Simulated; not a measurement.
# BeCu$_{2}$O$_{2}$: what the fields show

Input

```
crystal:
  lattice:
    - [-1.9853749224, 1.9853749224, 3.3397162587]
    - [1.9853749224, -1.9853749224, 3.3397162587]
    - [1.9853749224, 1.9853749224, -3.3397162587]
  atoms:
    - { symbol: Be, position: [0.0, 0.0, 0.0] }
    - { symbol: Cu, position: [0.6854976152, 0.6854976152, 0.0] }
    - { symbol: Cu, position: [0.3145023848, 0.3145023848, 0.0] }
    - { symbol: O, position: [0.75, 0.25, 0.5] }
    - { symbol: O, position: [0.25, 0.75, 0.5] }
kpoints:
  mp_grid: { grid: [10, 10, 10] }
  band_path:
    path:
      - [0.0, 0.0, 0.0]
      - [0.0, 0.0, 0.5]
      - [0.25, 0.25, 0.25]
      - [0.0, 0.5, 0.0]
      - [0.5, 0.5, -0.5]
      - [0.3383498733, 0.6616501267, -0.3383498733]
      - [-0.3383498733, 0.3383498733, 0.3383498733]
      - [-0.1766997465, 0.1766997465, 0.5]
      - [0.5, 0.5, -0.1766997465]
    npoints: 1
hamiltonian:
  xc: r2scan
  dispersion: rvv10
scf:
  occupations: { method: fermi_dirac, width: 0.03 }
  n_extra_bands: 5
output:
  forces: true
  stress: true
  eigenvalues: true
  write_density: true
  write_potential: true
  elf: true
  volumetric_format: npy
```

Command:

```sh
dft run input.yaml --threads 2 --pin off --max-ram 2211MiB --backend cpu --events-out ev --progress --plain --runs-dir out
```

Below, planes, directions and counts refer to the conventional cell (a = 3.97 Å, b = 3.97 Å, c = 6.68 Å, α = 90.00°, β = 90.00°, γ = 90.00°).

Space group I4/mmm; a cell that goes back to a database of computed crystals (as listed there, or changed since), not necessarily the ambient phase; started from the CaSi2Ni2-139 prototype, which need not be the ambient phase; computed without spin polarisation.

Theory: DFT, r2SCAN+rVV10, plane waves, PAW.

The density is the valence pseudo-density of a PAW calculation; it isn't the true density close to the nuclei.

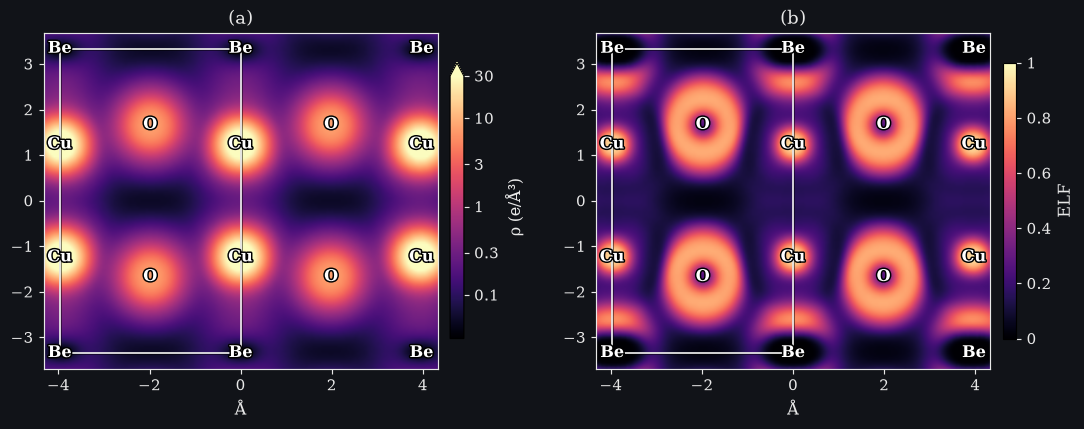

Figure 1. (a) valence pseudo-density; (b) electron localisation function on the (100) plane of the conventional cell.

Read the bonding off the picture.

- The plane passes through Be, Cu and O nuclei.
- Cu–O (2.03 Å): ρ is about 0.52 e/Å³ halfway; the ELF peaks at about 0.80 in the valence shell of O, 0.6 Å from its nucleus, and is about 0.15 at the midpoint (no localised pair shows between them).
- Be–Cu (2.10 Å): ρ at the midpoint is about 0.47 e/Å³; the ELF is about 0.45 at the midpoint.
- Between the atoms the lowest density in this plane is 0.05 e/Å³.
- The features right at Cu lie inside the PAW spheres, where the map follows smoothed inner orbitals and isn't to be read closely.

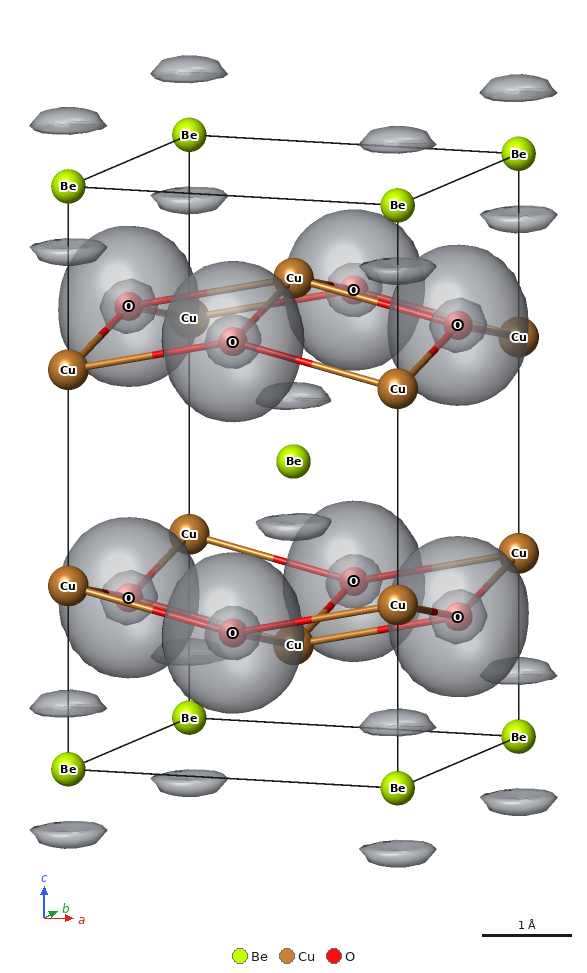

Figure 2. Isosurface of the electron localisation function at 0.65 (grey), seen slightly off an axis. Only the valence region is drawn (cores and ρ < 0.01 e/Å³ removed). Sticks mark near contacts.

Identify the bonds, lone pairs and shells in this picture.

The surface consists of four lobes of the valence shell of Be pointing towards Cu (polar bonds) and four regions wrapped around O (the valence shell of each), counted in one cell of 10 atoms. Any copies at cell faces, edges or corners count once.

Run time: the r2SCAN+rVV10 single point behind this (5 atoms in its input) took 17 s on 2 threads of Arm Neoverse V2, with a peak memory of 0.67 GiB. The host was shared with other jobs. The program was a development build.
